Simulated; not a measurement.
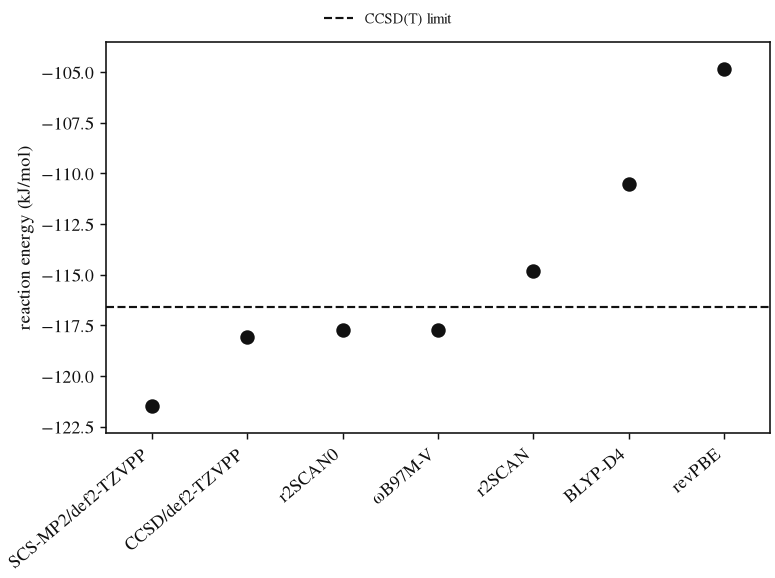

Electronic reaction energy of AlPH₃F ([F][AlH][PH2]) + HBr (Br) → AlHBrF ([F][AlH][Br]) + PH₃ (P) (SMILES in brackets) at several levels (functionals in def2-TZVPP unless a basis is named), isolated molecules at PBE0-D4 triple-zeta geometries, minima by their frequencies, no zero-point or thermal terms. The line is frozen-core CCSD(T) at the basis limit (MP2 extrapolated from triple and quadruple zeta, plus CCSD(T) less MP2 in a smaller set). No dispersion term is added to r2SCAN0, r2SCAN and revPBE. The distance of SCS-MP2/def2-TZVPP and CCSD/def2-TZVPP to the limit includes basis error.

> What do zero-point energy and temperature add?

Zero-point change 5.1 kJ/mol; at 298.15 K and 1 bar the CCSD(T) limit plus thermal terms gives an enthalpy of reaction of −113.1 and a free energy of −113.1 kJ/mol (harmonic PBE0-D4 modes, ideal gas).

> Which level comes closest to the line (CCSD(T) limit), and which misses most?

Closest ωB97M-V (−117.7 kJ/mol) and r2SCAN0 (−117.7 kJ/mol), against −116.6 kJ/mol; farthest revPBE (−104.8 kJ/mol).

Note: no scalar relativity up to krypton; outer-core shells are correlated without core-valence functions, which makes the correlated values less sure.
